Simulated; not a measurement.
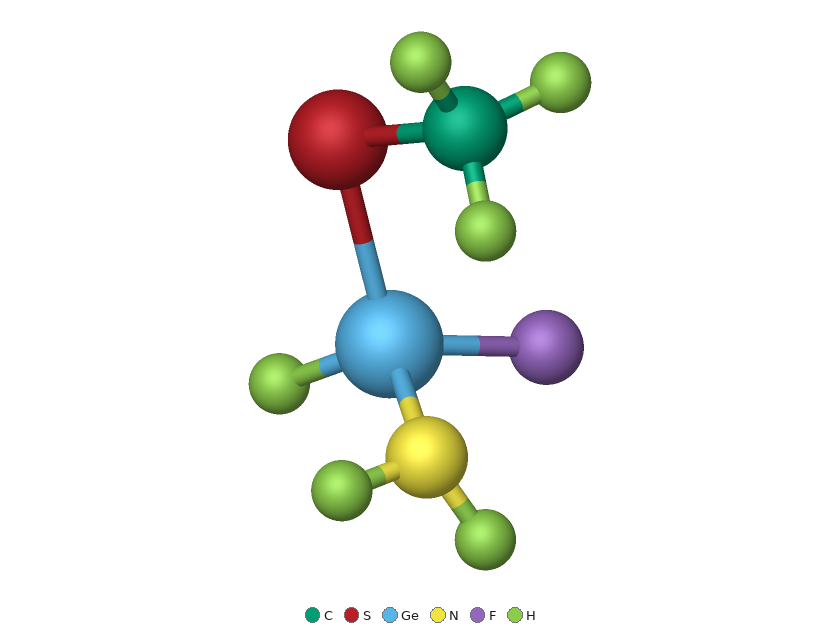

Source: calculation with the program.

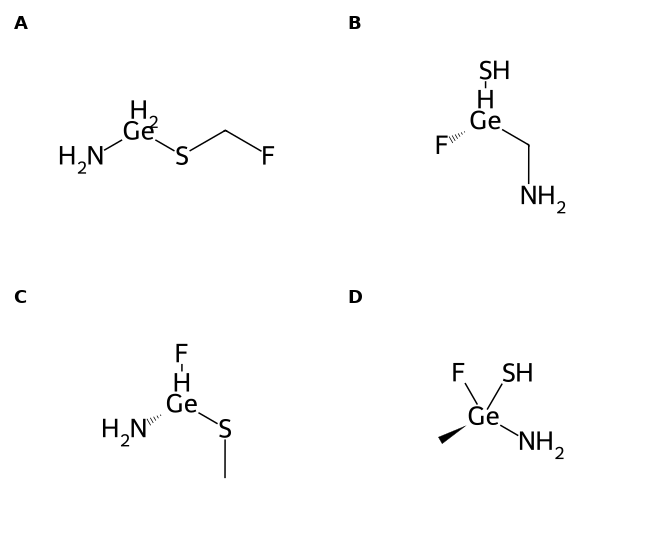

Question: Which structural formula matches the 3D model?

Answer: C, `C[S][Ge@H]([NH2])[F]`.

Timing: 4 timed runs behind this took 17 to 35 s of wall time each, on 2 threads of AMD EPYC 7R13, plus one NVIDIA H100 GPU for 2 of the runs. Shared hosts and GPUs; development build.
